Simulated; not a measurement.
# Relaxation around C on the As site in AlAs

C on the As site in AlAs, a crystal with space group F4̄3m: neutral, in a supercell of 64 atoms whose total spin moment was set to 1 μB. The atoms were relaxed with PBE.

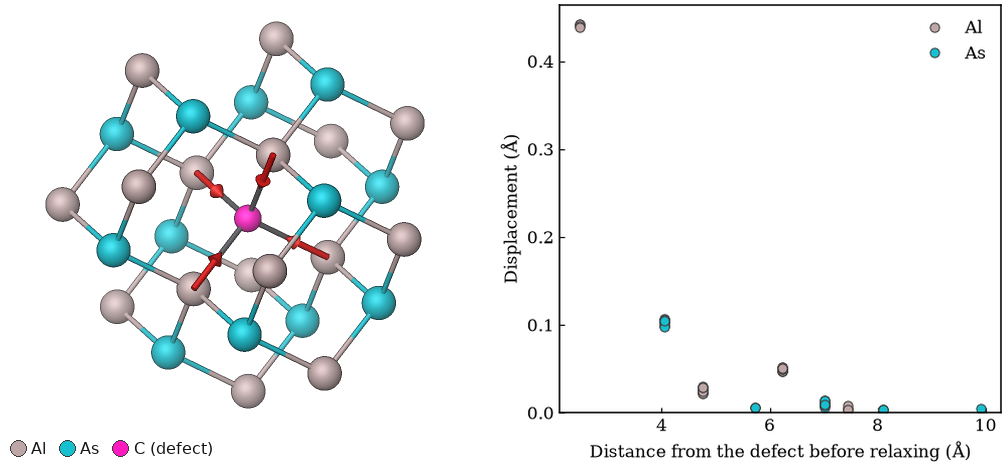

Left: the surroundings of the defect before relaxing, with arrows 3 times as long as the displacements. Right: how far each other atom moves.

The nearest neighbours of the C atom are four Al. Their distance from it shrinks from 2.48 to 2.04 Å on average. The largest displacement of another atom is 0.44 Å; beyond 5.7 Å, half the shortest distance between a defect and its periodic image, no atom moves by more than 0.06 Å.

Run time: 3.2 min on 8 threads of Arm Neoverse N1, shared host (relaxation of atoms, PBE, spin-polarised, Al32As31C, 64 atoms, k-mesh 1×1×1, cutoff 420 eV).
